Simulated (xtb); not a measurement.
AlH5SO3: geometry relaxation (part 1 of 3)

- system: AlH5SO3, SMILES [OH][Al-]([OH])([OH])[SH2+]
- method: GFN0-xTB (xtb 6.7.1)

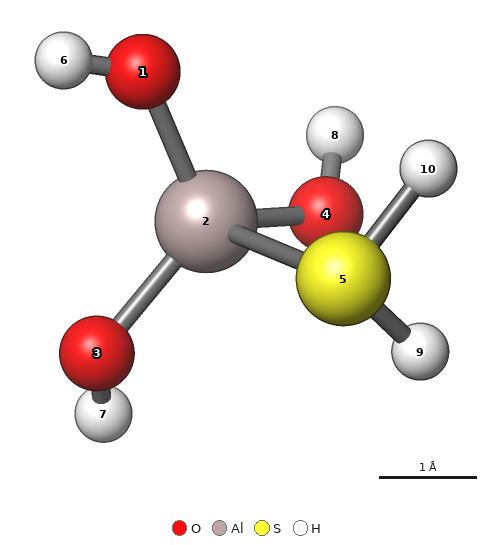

*The input geometry (ball-and-stick view, seen at a tilt; atoms are numbered from 1 in the order of the input). Sticks mark near contacts.*

Bond lengths as drawn: Al–O 1.66 to 1.79 Å, Al–S 2.45 Å, H–O 0.86 to 0.99 Å and H–S 1.29 to 1.45 Å.

Input file (coord)
```
$coord
     -3.550644210082     -0.609417777931     -0.889664162213  o
     -0.418064110551     -0.773805053512      0.377510587916  al
     -0.292680782182     -0.768041388832      3.727182424644  o
      1.820543251203     -2.026882446751     -1.438270553453  o
      0.834276289500      3.634888200718     -0.289921782040  s
     -4.902535382378     -0.716640838242      0.005858150986  h
      1.067827541242     -1.872472925108      4.405858665042  h
      1.324527938011     -3.224515275494     -2.787232650256  h
      3.222606652108      3.174135177011     -0.322632941257  h
      0.693094850729      3.480988905128     -3.012960435842  h
$end
```

Command:
```bash
xtb coord --opt sloppy --gfn 0 > run.log 2> xtb.err
```

Output
```
* xtb version 6.7.1
   ID    Z sym.   atoms
    1    8 o      1, 3, 4
    2   13 al     2
    3   16 s      5
    4    1 h      6-10

           -------------------------------------------------
          |                Calculation Setup                |
           -------------------------------------------------

          program call               : xtb coord --opt sloppy --gfn 0
          coordinate file            : coord
          omp threads                :                     1

           -------------------------------------------------
          |                 G F N 0 - x T B                 |
           -------------------------------------------------

      * Hamiltonian:
        H0-scaling (s, p, d)           2.000000    2.486800    2.270000
        zeta-weighting                 1.000000
      * Dispersion:
        s8                             2.850000
        a1                             0.800000
        a2                             4.600000
        s9                             0.000000
      * Repulsion:
        kExp                           1.500000
        rExp                           1.000000
      * Coulomb:
        alpha                          0.000000
        third order                    atomic
        anisotropic                    false
      * Polar bond correction:
        rad-shift                      0.053700
        strength                      -0.012900
        en-exp                         3.484700
        en-scale                       0.509700

          ...................................................
          :                      SETUP                      :
          :.................................................:
          :  # basis functions                  42          :
          :  # atomic orbitals                  40          :
          :  # shells                           22          :
          :  # electrons                        32          :
          :  electronic temp.          300.0000000     K    :
          :  accuracy                    1.0000000          :
          :  -> integral cutoff          0.2500000E+02      :
          :  -> integral neglect         0.1000000E-07      :
          ...................................................
  Checking positiv definite overlap ...  done.

         #    Occupation            Energy/Eh            Energy/eV
      -------------------------------------------------------------
         1        2.0000           -0.7527014             -20.4820
       ...           ...                  ...                  ...
        10        2.0000           -0.4573047             -12.4439
        11        2.0000           -0.4489661             -12.2170
        12        2.0000           -0.4394446             -11.9579
        13        2.0000           -0.4382247             -11.9247
        14        2.0000           -0.4320579             -11.7569
        15        2.0000           -0.4315354             -11.7427
        16        2.0000           -0.4162308             -11.3262 (HOMO)
        17                         -0.2241572              -6.0996 (LUMO)
        18                         -0.2196462              -5.9769
        19                         -0.1981793              -5.3927
        20                         -0.1853104              -5.0426
        21                         -0.1478556              -4.0234
       ...                                ...                  ...
        40                          1.1741957              31.9515
      -------------------------------------------------------------
                  HL-Gap            0.1920735 Eh            5.2266 eV
             Fermi-level            0.0000000 Eh            0.0000 eV

 EHT (total)                   0 d,  0 h,  0 min,  0.004 sec
 EHT setup                      ...        0 min,  0.000 sec (  3.208%)
 Coordination number            ...        0 min,  0.000 sec (  1.045%)
 EEQ model density              ...        0 min,  0.000 sec (  1.306%)
 D4 Dispersion                  ...        0 min,  0.000 sec (  4.697%)
 Integral evaluation            ...        0 min,  0.001 sec ( 28.673%)
 Cholesky factorization         ...        0 min,  0.000 sec (  1.495%)
 Zeroth order Hamiltonian       ...        0 min,  0.000 sec (  9.776%)
 Gradient calculation           ...        0 min,  0.002 sec ( 46.680%)

         :::::::::::::::::::::::::::::::::::::::::::::::::::::
         ::                     SUMMARY                     ::
         :::::::::::::::::::::::::::::::::::::::::::::::::::::
         :: total energy             -17.091500929113 Eh    ::
         :: gradient norm              0.197699181689 Eh/a0 ::
         :: HOMO-LUMO gap              5.226586835389 eV    ::
         ::.................................................::
         :: H0 energy                -17.066421857989 Eh    ::
         :: repulsion energy           0.113885738818 Eh    ::
         :: electrostat energy        -0.136441865792 Eh    ::
         :: -> Gsolv                   0.000000000000 Eh    ::
         ::    -> Gsasa                0.000000000000 Eh    ::
         ::    -> Gshift               0.000000000000 Eh    ::
         :: dispersion energy         -0.002522944151 Eh    ::
         :: short-range corr.          0.000000000000 Eh    ::
         :: add. restraining           0.000000000000 Eh    ::
         :: total charge               0.000000000000 e     ::
         :::::::::::::::::::::::::::::::::::::::::::::::::::::

      -----------------------------------------------------------
     |                   =====================                   |
     |                        A N C O P T                        |
     |                   =====================                   |
     |               Approximate Normal Coordinate               |
     |                Rational Function Optimizer                |
      -----------------------------------------------------------
      -----------------------------------------------------------
     |                   =====================                   |
     |                        A N C O P T                        |
     |                   =====================                   |
     |               Approximate Normal Coordinate               |
     |                Rational Function Optimizer                |
      -----------------------------------------------------------

          ...................................................
          :                      SETUP                      :
          :.................................................:
          :   optimization level            sloppy          :
          :   max. optcycles                   200          :
          :   ANC micro-cycles                  20          :
          :   degrees of freedom                24          :
          :.................................................:
          :   RF solver                   davidson          :
          :   write xtbopt.log                true          :
          :   linear?                        false          :
          :   energy convergence         0.1000000E-03 Eh   :
          :   grad. convergence          0.6000000E-02 Eh/α :
          :   maxmium RF displ.          1.0000000          :
          :   Hlow (freq-cutoff)         0.1000000E-01      :
          :   Hmax (freq-cutoff)         5.0000000          :
          :   S6 in model hess.         20.0000000          :
          ...................................................

generating ANC from exact Hessian ...
Using Lindh-Hessian (1995)
 Shifting diagonal of input Hessian by    9.7834656382109145E-003
 Lowest  eigenvalues of input Hessian
    0.000000    0.000000    0.000000    0.000000    0.000000    0.000000
    0.010000    0.010781    0.011238    0.011965    0.013032    0.022066
    0.029043    0.031612    0.046878    0.051223    0.062710    0.068446
 Highest eigenvalues
    0.985697    1.003658    1.095633    1.281160    1.640819    1.795432

........................................................................
.............................. CYCLE    1 ..............................
........................................................................
     Diagonalization            ...        0 min,  0.000 sec
 * total energy  :   -17.0915009 Eh     change        0.0000000E+00 Eh
   gradient norm :     0.1976991 Eh/α   predicted     0.0000000E+00 (   0.00%)
   displ. norm   :     0.2830313 α      lambda       -0.3080633E-01
   maximum displ.:     0.1825563 α      in ANC's #6, #14, #24, ...

........................................................................
.............................. CYCLE    2 ..............................
........................................................................
     Diagonalization            ...        0 min,  0.000 sec
 * total energy  :   -17.1108412 Eh     change       -0.1934031E-01 Eh
   gradient norm :     0.0558140 Eh/α   predicted    -0.1663706E-01 ( -13.98%)
   displ. norm   :     0.2810945 α      lambda       -0.8755795E-02
   maximum displ.:     0.1986971 α      in ANC's #6, #14, #18, ...

........................................................................
.............................. CYCLE    3 ..............................
........................................................................
     Diagonalization            ...        0 min,  0.000 sec
 * total energy  :   -17.1167696 Eh     change       -0.5928363E-02 Eh
   gradient norm :     0.0251795 Eh/α   predicted    -0.4723818E-02 ( -20.32%)
   displ. norm   :     0.2943718 α      lambda       -0.3573866E-02
   maximum displ.:     0.2232226 α      in ANC's #6, #4, #14, ...

........................................................................
.............................. CYCLE    4 ..............................
........................................................................
     Diagonalization            ...        0 min,  0.000 sec
 * total energy  :   -17.1193255 Eh     change       -0.2555940E-02 Eh
   gradient norm :     0.0251872 Eh/α   predicted    -0.1941781E-02 ( -24.03%)
   displ. norm   :     0.2871126 α      lambda       -0.2635793E-02
   maximum displ.:     0.1680610 α      in ANC's #6, #2, #4, ...

........................................................................
.............................. CYCLE    5 ..............................
........................................................................
     Diagonalization            ...        0 min,  0.000 sec
 * total energy  :   -17.1211635 Eh     change       -0.1837970E-02 Eh
   gradient norm :     0.0235817 Eh/α   predicted    -0.1426534E-02 ( -22.39%)
   displ. norm   :     0.2394380 α      lambda       -0.2122870E-02
   maximum displ.:     0.1212570 α      in ANC's #17, #6, #2, ...

........................................................................
.............................. CYCLE    6 ..............................
........................................................................
     Diagonalization            ...        0 min,  0.000 sec
 * total energy  :   -17.1225770 Eh     change       -0.1413479E-02 Eh
   gradient norm :     0.0230627 Eh/α   predicted    -0.1122287E-02 ( -20.60%)
   displ. norm   :     0.2353403 α      lambda       -0.2281420E-02
   maximum displ.:     0.1482814 α      in ANC's #17, #12, #4, ...
```

Time and hardware: the xtb run behind this (10 atoms in its input) took 0.13 s of wall time on one thread of Intel Xeon at 2.7 GHz. The host was shared with other jobs, which can slow a run.
